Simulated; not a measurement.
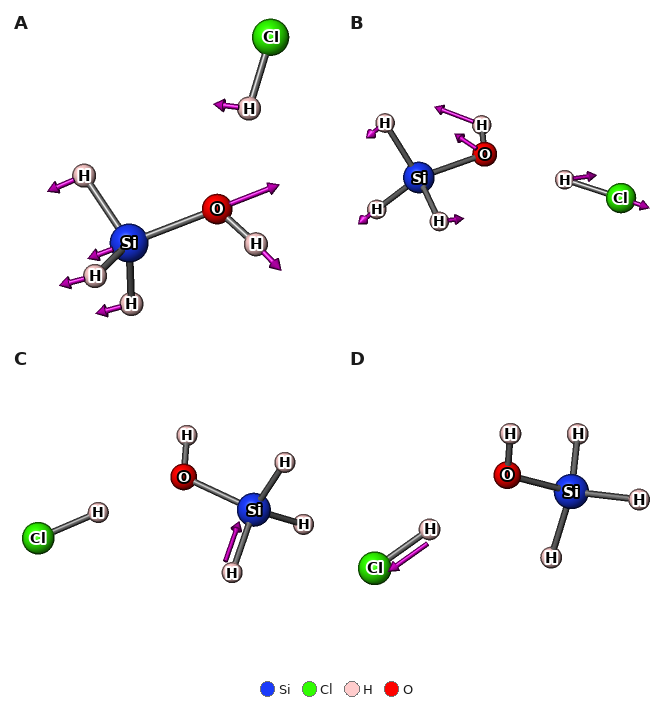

4 normal modes of one molecule or complex, as arrows. Harmonic vibrations computed with RKS PBE0-D4/def2-TZVP at a stationary point of the same level.

Match the panels to the wavenumbers 146 cm⁻¹, 857 cm⁻¹, 2275 cm⁻¹, 2720 cm⁻¹.

A: 857 cm⁻¹, O–Si stretching
B: 146 cm⁻¹
C: 2275 cm⁻¹, Si–H stretching
D: 2720 cm⁻¹, Cl–H stretching

The PBE0-D4/def2-TZVP vibrational analysis behind this (8 atoms in its input) took 38 s (wall time) on 2 threads (processor not recorded). The program was a development build.
